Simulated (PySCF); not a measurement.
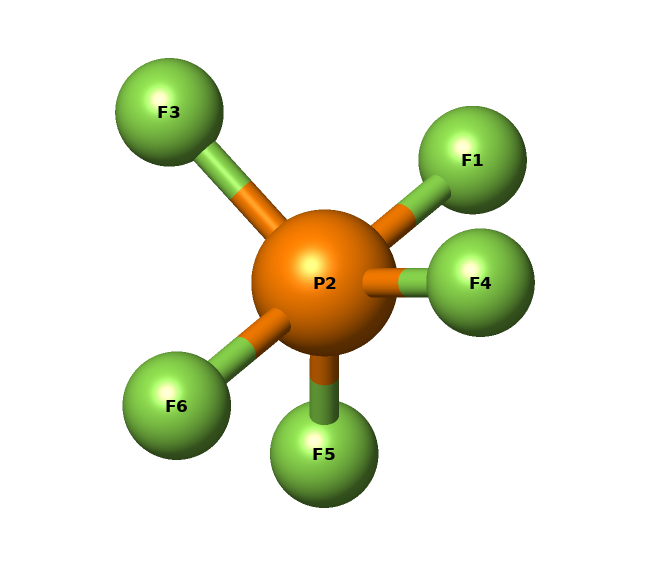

Every bond is drawn as one stick. Computed geometry: PBE0-D3(BJ)/def2-SVP optimisation. No frequency run is at hand to confirm it as a minimum. Computed with PBE0/def2-SVP (PySCF 2.14.0).

List the Mayer bond orders of P2–F3, F1–P2 (one bond of each equivalent set).

```json
{"bond": "P2–F3", "Mayer order": "1.08", "length (Å)": "1.568"}
{"bond": "F1–P2", "Mayer order": "0.99", "length (Å)": "1.594"}
```

Time and hardware: the PBE0/def2-SVP NMR shielding run behind this (6 atoms in its input) took 4.1 s of wall time on one thread of Arm Neoverse V1, with a peak memory of 0.45 GiB. The host was shared with other jobs, which can slow a run.
